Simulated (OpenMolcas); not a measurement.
**GeH3Br (SMILES [GeH3][Br]): TM/def2-TZVP**

What is the vertical ionisation energy of GeH3Br at TM/def2-TZVP? 

The calculation is run with OpenMolcas 26.06.

## Step 1: The system as given

The species is GeH3Br (5 atoms), meant as a singlet with charge 0. As SMILES, `[GeH3][Br]`. The shape comes from GFN2-xTB, which is rough for such elements, and wasn't checked as a minimum.

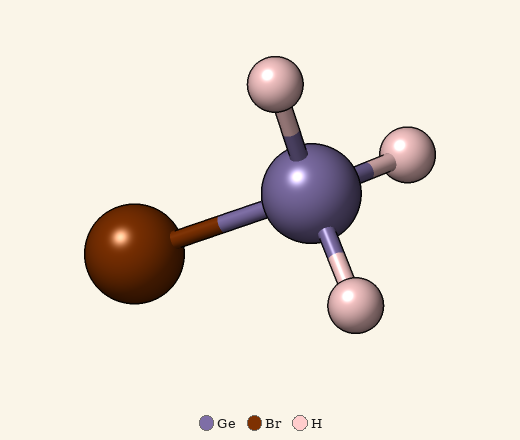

The structure, seen from a chosen angle (germanium purple, bromine brown, hydrogen pink).

## Step 2: The energy at TM/def2-TZVP

The input, job.inp:

```
&GATEWAY
  BasLib
  $CurrDir
  Coord
  5
  bohr
  Ge     0.25513192     0.02507667    -0.23680158
  Br    -2.86338861    -0.28207942     2.65967614
  H      0.23816218     2.68373235    -1.21203254
  H     -0.31722832    -1.84019640    -2.28928982
  H      2.68734173    -0.58651430     1.07844780
  Basis
  def2-TZVP
  Group
  NoSym

&SEWARD
  GridInput
  Grid=UltraFine
  End of Grid

&SCF
  KSDFT
  2
  1.0 MGGA_X_TM
  1.0 MGGA_C_TM
  PrOrbitals
  1 1
```

The basis set def2-TZVP is read from a file made from the Basis Set Exchange's data (not shown).

Run with:

```
export MOLCAS_MEM=1860
pymolcas job.inp > job.log
```

The log of the run:

```text
--- Start Module: gateway ---
[...]
--- Stop Module: gateway /rc=_RC_ALL_IS_WELL_ ---
--- Start Module: seward ---
[...]
      Basis functions          114
--- Stop Module: seward /rc=_RC_ALL_IS_WELL_ ---
[...]
--- Start Module: scf ---
[...]
       Convergence after  13 Iterations
[...]
::    Total KS-DFT energy                           -4651.7798099884
[...]
      Total spin, S                                     0.0000000000
[...]
      Total electronic charge=   70.000000
      Total            charge=   -0.000000
[...]
      Dipole Moment (debye):
      Origin of the operator (angstrom)=   -0.6943   -0.0684    0.6449
                   X=  1.1991E+00               Y=  1.1796E-01               Z= -1.1134E+00           Total=  1.6405E+00
      Quadrupole Moment (debye*angstrom):
[...]
--- Stop Module: scf /rc=_RC_ALL_IS_WELL_ ---
[...]
```

Wall time 36 s (1 thread of Intel Xeon Platinum 8488C (Sapphire Rapids), shared host); peak memory 0.69 GiB.

## Step 3: The doublet cation, same level

The input, job.input:

```
>>> EXPORT MOLCAS_PRINT=2
&GATEWAY
BASLIB=$CurrDir
COORD
5
bohr
Ge     0.25513192     0.02507667    -0.23680158
Br    -2.86338861    -0.28207942     2.65967614
H      0.23816218     2.68373235    -1.21203254
H     -0.31722832    -1.84019640    -2.28928982
H      2.68734173    -0.58651430     1.07844780
BASIS=def2-TZVP
GROUP=NoSym
&SEWARD
GRIDINPUT
Grid=UltraFine
End of Grid
&SCF
UHF
CHARGE=1
SPIN=2
KSDFT=2
1.0 MGGA_X_TM
1.0 MGGA_C_TM
PRORBITALS=1 1
```

The basis set def2-TZVP is read from a file made from the Basis Set Exchange's data (not shown).

Run with:

```
export MOLCAS_MEM=1860
pymolcas job.input > job.log
```

The log of the run:

```text
--- Start Module: gateway ---
[...]
--- Stop Module: gateway /rc=_RC_ALL_IS_WELL_ ---
--- Start Module: seward ---
[...]
      Basis functions          114
--- Stop Module: seward /rc=_RC_ALL_IS_WELL_ ---
[...]
--- Start Module: scf ---
[...]
       Convergence after  33 Iterations
[...]
::    Total KS-DFT energy                           -4651.3965933211
[...]
      Total spin, S                                     0.5020810448
[...]
      Total electronic charge=   69.000000
      Total            charge=    1.000000
[...]
      Dipole Moment (debye):
      Origin of the operator (angstrom)=   -0.6943   -0.0684    0.6449
                   X=  9.2928E-01               Y=  4.0997E-01               Z= -9.8669E-01           Total=  1.4161E+00
      Center of Charge (angstrom)
[...]
--- Stop Module: scf /rc=_RC_ALL_IS_WELL_ ---
[...]
```

Wall time 2 min (1 thread of Intel Xeon Platinum 8488C (Sapphire Rapids), shared host); peak memory 0.69 GiB.

## Step 4: Results

Level: TM/def2-TZVP.

| quantity | value |
| --- | --- |
| singlet GeH3Br: total energy | -4651.77981 Eh |
| singlet GeH3Br: dipole moment | 1.64 D |
| singlet GeH3Br: HOMO energy | -7.10 eV |
| singlet GeH3Br: LUMO energy | -0.96 eV |
| singlet GeH3Br: HOMO–LUMO gap | 6.13 eV |
| doublet cation: total energy | -4651.39659 Eh |
| doublet cation: HOMO energy (highest over α and β) | -13.87 eV |
| doublet cation: LUMO energy (lowest over α and β) | -13.66 eV |
| doublet cation: ⟨S²⟩ | 0.754 |
| vertical ionisation energy (to the doublet cation) | 10.428 eV |

What this shows: The vertical ionisation energy comes to 10.43 eV (1006 kJ/mol). The negative HOMO energy of the first species, 7.10 eV, lies 3.33 eV below that difference. Mulliken charges (doublet cation) run from +0.15 on H5 to +0.30 on Br2; they depend strongly on the basis.
